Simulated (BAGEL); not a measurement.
# Two attempts at AlH3 (SMILES [H][Al]([H])[H])

Wanted: a single-point energy of AlH3, RI-MP2/Sapporo-DZP-2012 (DKH2, density fitting with AutoAux, cc-pvdz-ri for correlation).

The results are computed with BAGEL 1.2.2.

9 further runs of the same task are left out: 5 that didn't finish, 4 set aside as unsound or not needed.

### Step 1. Starting point

AlH3: 4 atoms, total charge 0, spin state singlet. SMILES: `[H][Al]([H])[H]`. Geometry: a GFN2-xTB relaxation, a rough one for these elements and not checked as a minimum.

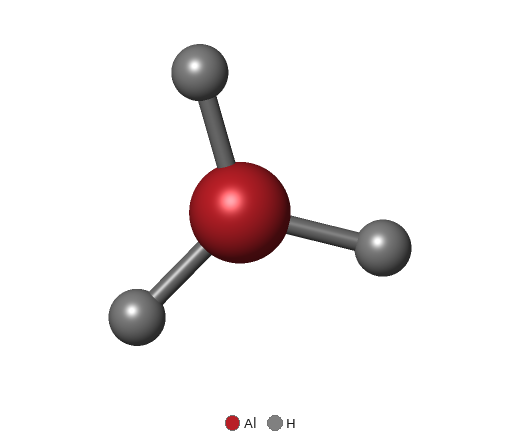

Viewed from a chosen angle; aluminium red, hydrogen grey.

### Step 2. The input as first written

Input file calc.json:

```json
{ "bagel": [

{
  "title": "molecule",
  "basis": "sapporo-dzp-2012.json",
  "angstrom": true,
  "dkh": true,
  "geometry": [
    { "atom": "Al", "xyz": [   -0.000010,   -0.000020,    0.000020 ] },
    { "atom": "H", "xyz": [    1.552650,   -0.030520,    0.014610 ] },
    { "atom": "H", "xyz": [   -0.749810,    1.359840,   -0.019120 ] },
    { "atom": "H", "xyz": [   -0.802830,   -1.329300,    0.004480 ] }
  ]
},
{
  "title": "hf",
  "thresh": 1.0e-5
},
{
  "title": "mp2",
  "ncore": 5,
  "aux_basis": "cc-pvdz-ri"
}

]}
```

Run with:

```bash
BAGEL_NUM_THREADS=1 BAGEL calc.json > calc.out
```

What it wrote:

```text
* using 1 threads per process

  ===============================================================
  ===============================================================

  *** Geometry ***

  { "atom" : "Al", "xyz" : [     -0.000019,     -0.000038,      0.000038 ] },
  { "atom" : "H", "xyz" : [      2.934083,     -0.057674,      0.027609 ] },
  { "atom" : "H", "xyz" : [     -1.416936,      2.569725,     -0.036132 ] },
  { "atom" : "H", "xyz" : [     -1.517129,     -2.512013,      0.008466 ] },

  Number of basis functions:       42
  Number of electrons      :       16

    * METHOD: MOLECULE                             0.00

  ERROR: EXCEPTION RAISED:  It seems that DF basis was not specified in molecule block
```

It took 0.26 s on 1 thread of Intel Xeon 6975P-C (Granite Rapids), shared host.

### Step 3. Reading the log

The program refused the input.

The log says `ERROR: EXCEPTION RAISED:  It seems that DF basis was not specified in molecule block`. The cause is that no fitting set is given.

### Step 4. Try two

Input file input.json:

```json
{ "bagel": [

{
  "title": "molecule",
  "basis": "sapporo-dzp-2012.json",
  "df_basis": "sapporo-dzp-2012-autoaux.json",
  "angstrom": true,
  "dkh": true,
  "geometry": [
    { "atom": "Al", "xyz": [      -0.000010,      -0.000020,       0.000020 ] },
    { "atom": "H", "xyz": [       1.552650,      -0.030520,       0.014610 ] },
    { "atom": "H", "xyz": [      -0.749810,       1.359840,      -0.019120 ] },
    { "atom": "H", "xyz": [      -0.802830,      -1.329300,       0.004480 ] }
  ]
},

{
  "title": "hf",
  "thresh": 1.0e-5
},

{
  "title": "mp2",
  "ncore": 5,
  "aux_basis": "cc-pvdz-ri"
}

]}
```

The basis set Sapporo-DZP-2012 is read from a file made from the Basis Set Exchange's data (not shown).

Run with:

```bash
BAGEL_NUM_THREADS=1 BAGEL input.json > input.out
```

What it wrote:

```text
* using 1 threads per process

  ===============================================================
  ===============================================================

  *** Geometry ***

  { "atom" : "Al", "xyz" : [     -0.000019,     -0.000038,      0.000038 ] },
  { "atom" : "H", "xyz" : [      2.934083,     -0.057674,      0.027609 ] },
  { "atom" : "H", "xyz" : [     -1.416936,      2.569725,     -0.036132 ] },
  { "atom" : "H", "xyz" : [     -1.517129,     -2.512013,      0.008466 ] },

  Number of auxiliary basis functions:      290

  Since a DF basis is specified, we compute 2- and 3-index integrals:
    o Being stored without compression. Storage requirement is 0.004 GB

  Number of basis functions:       42
  Number of electrons      :       16

    * METHOD: MOLECULE                             0.03

  *** RHF ***

  === Nuclear Repulsion ===
    13.8794596461

      * DIIS with orbital gradients will be used.

  === RHF iteration (sapporo-dzp-2012.json) ===
      0       -243.98458617          0.00780322           0.00
      1       -243.99995797          0.00220191           0.00
      2       -244.00124125          0.00010267           0.00
      3       -244.00124377          0.00001222           0.00
      4       -244.00124379          0.00000220           0.00
    * SCF iteration converged.

    * Permanent dipole moment:
           (    0.000034,     0.000062,    -0.000060) a.u.

    * METHOD: HF                                   0.07

  *** RHF ***

  === Nuclear Repulsion ===
    13.8794596461

      * DIIS with orbital gradients will be used.

  === RHF iteration (sapporo-dzp-2012.json) ===
      0       -244.00124379          0.00000059           0.00
      1       -244.00124379          0.00000017           0.00
      2       -244.00124379          0.00000005           0.00
      3       -244.00124379          0.00000001           0.00
    * SCF iteration converged.

    * Permanent dipole moment:
           (    0.000034,     0.000062,    -0.000060) a.u.

  === DF-MP2 calculation ===

    * freezing 5 orbitals
  Number of auxiliary basis functions:      118

  Since a DF basis is specified, we compute 2- and 3-index integrals:
    o Being stored without compression. Storage requirement is 0.002 GB

  Number of basis functions:       42
  Number of electrons      :       16

    * 3-index integral transformation done
    * assembly done

      MP2 correlation energy:   -0.0760790158      0.01

      MP2 total energy:       -244.0773228090

    * METHOD: MP2                                  0.05

  ===============================================================
```

Wall time 0.4 s (1 thread of Intel Xeon 6975P-C (Granite Rapids), shared host).

### Step 5. Outcome

At RI-MP2/Sapporo-DZP-2012 (DKH2, density fitting with AutoAux, cc-pvdz-ri for correlation):

```
                                   quantity          value
                               total energy  -244.07732 Eh
correlation energy (5 core orbitals frozen)      -76.1 mEh
```
